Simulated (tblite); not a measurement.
## Run report: C$_{3}$H$_{2}$N (charge +1), geometry relaxation (part 1 of 2)

- system: C$_{3}$H$_{2}$N, charge +1
- method: GFN2-xTB geometry optimisation, gas phase (tblite 0.8.0)

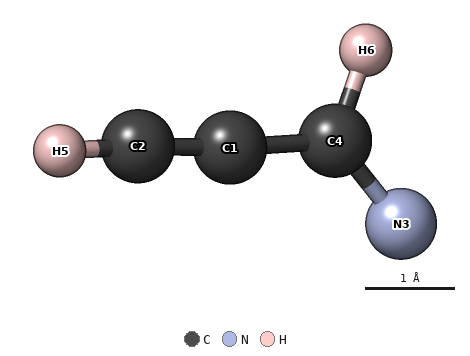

*The input geometry (ball-and-stick view, seen at a tilt; atoms are numbered from 1 in the order of the input).*

Key numbers

| quantity | value |
| --- | --- |
| outcome | converged |
| total energy | −265.9725 eV |
| hardware | 1 CPU thread, shared host |
| peak memory | 0.56 GiB |

The bonding changed during the run.

Input file
```
{"job": {"kind": "relax", "xc": "GFN2-xTB", "basis": "xTB"}, "charge": 1, "multiplicity": 1}
C     -1.059400    -0.170600    -0.020100
C     -1.850400    -1.091800    -0.047100
N      1.057400     1.017500     0.005500
C     -0.217400     0.952100    -0.020700
H     -2.493800    -1.937400    -0.020600
H     -0.747900     1.903100     0.004400
```

The first line tells a small driver script what to run in tblite; the rest is the geometry in Å.

Launch command:
```bash
OMP_NUM_THREADS=1 python <driver script> task.json out
```

The program's output
```
step      E/eV     max force
  0    -262.20082    6.707
  1    -262.20879    9.959
  2    -262.58485    2.082
  3    -262.64234    1.111
  4    -262.72410    3.020
  5    -262.80721    0.926
  6    -262.82265    0.451
  7    -262.83392    0.407
  8    -262.83896    0.456
  9    -262.89566    1.922
 10    -262.94699    4.145
 11    -263.08797    4.433
 12    -263.17541    5.686
 13    -263.62138   13.859
 14    -264.80739    3.114
 15    -265.15409    3.098
 16    -265.31231    3.098
 17    -265.43833    1.912
 18    -265.58319    0.845
 19    -265.65289    0.797
 20    -265.56326    2.275
 21    -265.68118    0.771
 22    -265.69222    0.759
 23    -265.71843    0.916
 24    -265.73854    0.708
 25    -265.78144    0.861
 26    -265.83262    0.939
 27    -265.86561    0.999
 28    -265.89872    0.658
 29    -265.93310    1.295
 30    -265.93441    2.046
 31    -265.95746    1.746
 32    -265.96436    0.808
 33    -265.97066    0.094
 34    -265.97121    0.105
 35    -265.97177    0.082
 36    -265.97207    0.059
 37    -265.97218    0.050
 38    -265.97224    0.045
 39    -265.97231    0.040
 40    -265.97238    0.025
 41    -265.97241    0.025
 42    -265.97243    0.027
 43    -265.97245    0.029
 44    -265.97247    0.023
 45    -265.97248    0.015
 46    -265.97248    0.009
```

Trajectory as extended XYZ (Å, eV, eV/Å), 47 frames, from step=0 to step=46
```
6
Properties=species:S:1:pos:R:3:forces:R:3 step=0 energy=-262.20082
C    -1.0594   -0.1706   -0.0201   -1.0950   0.4230  -0.1010
C    -1.8504   -1.0918   -0.0471    0.2970   0.6020   0.1030
N     1.0574    1.0175    0.0055   -5.5140   0.6610  -0.1470
C    -0.2174    0.9521   -0.0207    6.3890  -2.0290   0.2050
H    -2.4938   -1.9374   -0.0206    0.1490  -0.1700  -0.0460
H    -0.7479    1.9031    0.0044   -0.2260   0.5120  -0.0130
6
Properties=species:S:1:pos:R:3:forces:R:3 step=1 energy=-262.20879
C    -1.0751   -0.1646   -0.0216   -0.3350   1.2580  -0.0600
C    -1.8461   -1.0832   -0.0456   -0.3930  -0.3000   0.0850
N     0.9786    1.0269    0.0034    9.7940   1.8000   0.1460
C    -0.1261    0.9232   -0.0178   -9.6630  -2.0080  -0.0750
H    -2.4917   -1.9398   -0.0213    0.3240   0.1540  -0.0530
H    -0.7511    1.9104    0.0042    0.2730  -0.9040  -0.0420
6
Properties=species:S:1:pos:R:3:forces:R:3 step=2 energy=-262.58485
C    -1.0785   -0.1566   -0.0220   -0.6320   0.6440  -0.0620
C    -1.8481   -1.0842   -0.0450   -0.3590  -0.2250   0.0820
N     1.0291    1.0385    0.0041   -1.6470   0.7260  -0.0560
C    -0.1746    0.9085   -0.0179    1.9860  -0.6130   0.1170
H    -2.4896   -1.9391   -0.0217    0.2470   0.0550  -0.0500
H    -0.7498    1.9057    0.0039    0.4060  -0.5880  -0.0310
6
Properties=species:S:1:pos:R:3:forces:R:3 step=3 energy=-262.64234
C    -1.0877   -0.1459   -0.0230   -1.1040  -0.1060  -0.0620
C    -1.8531   -1.0872   -0.0437    0.2930   0.5950   0.0820
N     1.0235    1.0513    0.0036   -0.6090   0.7900  -0.0310
C    -0.1640    0.8958   -0.0165    0.9100  -0.5110   0.0790
H    -2.4858   -1.9383   -0.0224    0.0630  -0.1510  -0.0420
H    -0.7444    1.8970    0.0034    0.4460  -0.6170  -0.0270
6
Properties=species:S:1:pos:R:3:forces:R:3 step=4 energy=-262.72410
C    -1.1545   -0.1186   -0.0280    1.7670   2.4490   0.0410
C    -1.8555   -1.0726   -0.0372   -1.7420  -2.1690   0.0210
N     1.0063    1.1193    0.0013    2.1230   0.9730   0.0290
C    -0.1212    0.8356   -0.0098   -2.6890  -0.6740  -0.0460
H    -2.4727   -1.9415   -0.0261    0.0600   0.0630  -0.0350
H    -0.7138    1.8506    0.0011    0.4810  -0.6430  -0.0100
6
Properties=species:S:1:pos:R:3:forces:R:3 step=5 energy=-262.80721
C    -1.1712   -0.0877   -0.0299   -0.1950  -0.6540   0.0400
C    -1.8692   -1.0813   -0.0339    0.3600   0.7110   0.0190
N     1.0070    1.1596    0.0004    0.5470   0.4770   0.0240
C    -0.1160    0.8038   -0.0072   -0.9010   0.2050  -0.0580
H    -2.4680   -1.9445   -0.0281   -0.2970  -0.3350  -0.0240
H    -0.6941    1.8229    0.0000    0.4850  -0.4040   0.0000
6
Properties=species:S:1:pos:R:3:forces:R:3 step=6 energy=-262.82265
C    -1.1720   -0.0883   -0.0295   -0.0220  -0.4490   0.0380
C    -1.8703   -1.0780   -0.0333    0.0360   0.2280   0.0160
N     1.0063    1.1704    0.0004   -0.0290   0.2660   0.0180
C    -0.1197    0.8030   -0.0075   -0.2040   0.2660  -0.0500
H    -2.4707   -1.9484   -0.0287   -0.1640  -0.1290  -0.0230
H    -0.6851    1.8142   -0.0002    0.3830  -0.1830   0.0010
6
Properties=species:S:1:pos:R:3:forces:R:3 step=7 energy=-262.83392
C    -1.1708   -0.0941   -0.0283    0.2290  -0.1420   0.0310
C    -1.8749   -1.0762   -0.0323   -0.2120  -0.1710   0.0110
N     1.0026    1.1860    0.0008   -0.3920   0.1110   0.0080
C    -0.1246    0.8074   -0.0088    0.2950  -0.0790  -0.0350
H    -2.4754   -1.9530   -0.0298   -0.0650   0.0290  -0.0190
H    -0.6684    1.8027   -0.0003    0.1440   0.2520   0.0030
6
Properties=species:S:1:pos:R:3:forces:R:3 step=8 energy=-262.83896
C    -1.1685   -0.0986   -0.0275    0.2540  -0.1130   0.0250
C    -1.8786   -1.0763   -0.0317   -0.2210  -0.2200   0.0080
N     0.9992    1.1949    0.0011   -0.4490   0.0790   0.0020
C    -0.1254    0.8058   -0.0097    0.3680  -0.1570  -0.0230
H    -2.4782   -1.9548   -0.0306   -0.0540   0.0600  -0.0160
H    -0.6599    1.8017   -0.0003    0.1030   0.3500   0.0030
6
Properties=species:S:1:pos:R:3:forces:R:3 step=9 energy=-262.89566
C    -1.1301   -0.1691   -0.0164    0.1550  -0.1350  -0.0760
C    -1.9302   -1.0813   -0.0233    0.1240  -0.3080  -0.0370
N     0.9482    1.3147    0.0049   -1.8030  -0.6580  -0.0940
C    -0.1343    0.7747   -0.0227    1.5310  -0.4520   0.1610
H    -2.5192   -1.9759   -0.0406    0.0030   0.3570   0.0360
H    -0.5458    1.8098   -0.0006   -0.0100   1.1950   0.0100
6
Properties=species:S:1:pos:R:3:forces:R:3 step=10 energy=-262.94699
C    -1.0699   -0.2675   -0.0028   -0.7330  -0.3160  -0.2220
C    -1.9859   -1.0895   -0.0151    1.2920   0.2110  -0.0780
N     0.8787    1.4344    0.0090   -3.6700  -1.9110  -0.2530
C    -0.1481    0.7441   -0.0381    2.7170  -0.3230   0.4230
H    -2.5725   -1.9962   -0.0515    0.0890   0.6430   0.0980
H    -0.4138    1.8476   -0.0001    0.3050   1.6970   0.0320
6
Properties=species:S:1:pos:R:3:forces:R:3 step=11 energy=-263.08797
C    -1.0129   -0.3547    0.0070   -1.6630   0.0170  -0.3660
C    -2.0149   -1.0975   -0.0111    2.3500   0.5300  -0.0860
N     0.8117    1.4896    0.0107   -3.9030  -2.0750  -0.3360
C    -0.1635    0.7306   -0.0483    2.3870  -1.0840   0.5980
H    -2.6162   -2.0038   -0.0581    0.2130   0.8230   0.1390
H    -0.3159    1.9087    0.0013    0.6170   1.7890   0.0510
6
Properties=species:S:1:pos:R:3:forces:R:3 step=12 energy=-263.17541
C    -0.9412   -0.4808    0.0182   -2.6510   0.7850  -0.5520
C    -2.0438   -1.1119   -0.0047    3.6060   0.5140  -0.1020
N     0.6850    1.5683    0.0102   -0.6750  -5.6250  -0.4250
C    -0.1805    0.6821   -0.0582    2.3120  -1.5770   0.8340
H    -2.6806   -2.0059   -0.0678    0.3510   1.0360   0.1940
H    -0.1504    2.0209    0.0037   -2.9420   4.8660   0.0510
6
Properties=species:S:1:pos:R:3:forces:R:3 step=13 energy=-263.62138
C    -0.8607   -0.5891    0.0217   -3.0920   2.1070  -0.6900
C    -2.0084   -1.1292   -0.0104    3.4020  -0.0310  -0.0570
N     0.5805    1.4686    0.0053    4.6490   6.1720   0.2550
C    -0.2033    0.6850   -0.0581   -6.6370 -12.1640   0.2480
H    -2.7234   -1.9758   -0.0659    0.7400   1.1610   0.1960
H    -0.0961    2.2134    0.0088    0.9390   2.7540   0.0470
6
Properties=species:S:1:pos:R:3:forces:R:3 step=14 energy=-264.80739
C    -0.9070   -0.5747    0.0105    1.3040   1.7250  -0.2900
C    -1.9687   -1.1392   -0.0097   -1.7910  -2.4790  -0.1780
N     0.5349    1.4684    0.0008   -0.9950   2.1420  -0.0690
C    -0.1734    0.5537   -0.0452   -0.7680  -2.9950   0.3720
H    -2.7139   -1.9448   -0.0645    0.5340   0.9570   0.1720
H    -0.0834    2.3094    0.0094    1.7160   0.6500  -0.0070
6
Properties=species:S:1:pos:R:3:forces:R:3 step=15 energy=-265.15409
C    -0.8620   -0.6659    0.0107    0.6850   0.8500  -0.2180
C    -1.9588   -1.1621   -0.0096   -1.9160  -2.4280  -0.1810
N     0.4215    1.4689   -0.0036   -1.7650   1.9830  -0.0560
C    -0.1770    0.4698   -0.0420    0.7190   0.3680   0.3540
H    -2.7540   -1.9190   -0.0667    0.6470   0.8880   0.1730
H     0.0189    2.4812    0.0124    1.6300  -1.6600  -0.0720
6
Properties=species:S:1:pos:R:3:forces:R:3 step=16 energy=-265.31231
C    -0.8700   -0.6804    0.0064    0.1290   0.7830  -0.1820
C    -1.9741   -1.1828   -0.0096   -0.3150  -1.2830  -0.1230
N     0.3883    1.5028   -0.0067   -2.2780  -1.6880  -0.0890
C    -0.1647    0.4501   -0.0338    1.4850   2.6980   0.3350
H    -2.7563   -1.9077   -0.0662   -0.0320   0.2180   0.1180
H     0.0653    2.4909    0.0112    1.0100  -0.7270  -0.0590
6
Properties=species:S:1:pos:R:3:forces:R:3 step=17 energy=-265.43833
C    -0.8746   -0.6900    0.0007   -0.0240   1.0180  -0.1380
C    -1.9752   -1.2082   -0.0115    0.6100  -0.4960  -0.0820
N     0.3485    1.5106   -0.0086   -1.4060  -1.2950  -0.0340
C    -0.1638    0.4533   -0.0250    0.5480   1.3250   0.2240
H    -2.7643   -1.8976   -0.0642   -0.4650  -0.2700   0.0730
H     0.1179    2.5048    0.0099    0.7370  -0.2820  -0.0430
6
Properties=species:S:1:pos:R:3:forces:R:3 step=18 energy=-265.58319
C    -0.8824   -0.6896   -0.0109   -0.1730   0.7040  -0.0080
C    -1.9590   -1.2531   -0.0155    0.6200  -0.2020  -0.0710
N     0.2662    1.5171   -0.0120   -0.1040   0.8380   0.0340
C    -0.1638    0.4492   -0.0071   -0.4540  -0.4070   0.0300
H    -2.7912   -1.8882   -0.0602   -0.3890  -0.3740   0.0430
H     0.2188    2.5373    0.0071    0.5000  -0.5590  -0.0280
6
Properties=species:S:1:pos:R:3:forces:R:3 step=19 energy=-265.65289
C    -0.9078   -0.6554   -0.0220   -0.3810   0.0420   0.1060
C    -1.9428   -1.2922   -0.0198    0.4240  -0.0490  -0.0640
N     0.2130    1.5370   -0.0148    0.2140   0.0450   0.0340
C    -0.1569    0.4519    0.0105   -0.6130  -0.4120  -0.1130
H    -2.8106   -1.8909   -0.0558   -0.1020  -0.2780   0.0220
H     0.2936    2.5225    0.0032    0.4580   0.6520   0.0150
6
Properties=species:S:1:pos:R:3:forces:R:3 step=20 energy=-265.56326
C    -0.9250   -0.6572   -0.0340   -0.5320  -0.3200   0.2320
C    -1.9168   -1.3624   -0.0266   -0.1990   0.0150  -0.0500
N     0.0896    1.5669   -0.0195    0.9310   1.1070   0.1770
C    -0.1544    0.4323    0.0328   -0.2430   1.4540  -0.3470
H    -2.8563   -1.8871   -0.0506    0.6220  -0.0560  -0.0060
H     0.4514    2.5803   -0.0008   -0.5790  -2.2000  -0.0050
6
Properties=species:S:1:pos:R:3:forces:R:3 step=21 energy=-265.68118
C    -0.9184   -0.6511   -0.0236   -0.2300   0.1000   0.1280
C    -1.9337   -1.3163   -0.0230    0.1180  -0.0970  -0.0530
N     0.1804    1.5478   -0.0152    0.3050   0.4440   0.0480
C    -0.1592    0.4527    0.0150   -0.6590  -0.3720  -0.1490
H    -2.8225   -1.8944   -0.0538    0.1080  -0.2090   0.0140
H     0.3418    2.5342    0.0020    0.3580   0.1340   0.0120
6
Properties=species:S:1:pos:R:3:forces:R:3 step=22 energy=-265.69222
C    -0.9259   -0.6457   -0.0235   -0.2670   0.0450   0.1300
C    -1.9304   -1.3284   -0.0248    0.1480   0.0010  -0.0420
N     0.1668    1.5547   -0.0151    0.3150   0.3790   0.0510
C    -0.1615    0.4555    0.0163   -0.6750  -0.3070  -0.1610
H    -2.8258   -1.8982   -0.0528    0.1510  -0.2120   0.0080
H     0.3654    2.5350    0.0013    0.3290   0.0940   0.0140
6
Properties=species:S:1:pos:R:3:forces:R:3 step=23 energy=-265.71843
C    -0.9641   -0.6186   -0.0187   -0.5630  -0.3200   0.0890
C    -1.9161   -1.3831   -0.0341    0.4420   0.6050   0.0240
N     0.1086    1.5873   -0.0131    0.6110   0.6790   0.0620
C    -0.1809    0.4739    0.0165   -0.7850  -0.1810  -0.1650
H    -2.8344   -1.9231   -0.0480    0.3200  -0.2340  -0.0180
H     0.4754    2.5365   -0.0013   -0.0240  -0.5490   0.0080
6
Properties=species:S:1:pos:R:3:forces:R:3 step=24 energy=-265.73854
C    -0.9692   -0.6145   -0.0142   -0.3370  -0.1160   0.0450
C    -1.9171   -1.3795   -0.0346    0.2770   0.4360   0.0280
N     0.1197    1.5897   -0.0117    0.2970  -0.1050   0.0480
C    -0.1874    0.4791    0.0109   -0.6980   0.0300  -0.1160
H    -2.8262   -1.9313   -0.0483    0.2600  -0.2510  -0.0140
H     0.4687    2.5293   -0.0009    0.2010   0.0050   0.0080
6
Properties=species:S:1:pos:R:3:forces:R:3 step=25 energy=-265.78144
C    -1.0019   -0.5895    0.0030   -0.1850   0.0240  -0.1330
C    -1.9125   -1.3955   -0.0408    0.1520   0.4200   0.0800
N     0.1204    1.6089   -0.0052   -0.0470  -0.8600  -0.0020
C    -0.2269    0.5097   -0.0081   -0.5980   0.0000   0.0740
H    -2.8035   -1.9740   -0.0466    0.2310  -0.2720  -0.0100
H     0.5129    2.5132   -0.0009    0.4480   0.6890  -0.0080
```

The GFN2-xTB geometry optimisation behind this (6 atoms in its input) took 0.14 s (wall time) on one thread of Intel Xeon at 2.6 GHz. The machine was shared with other jobs.
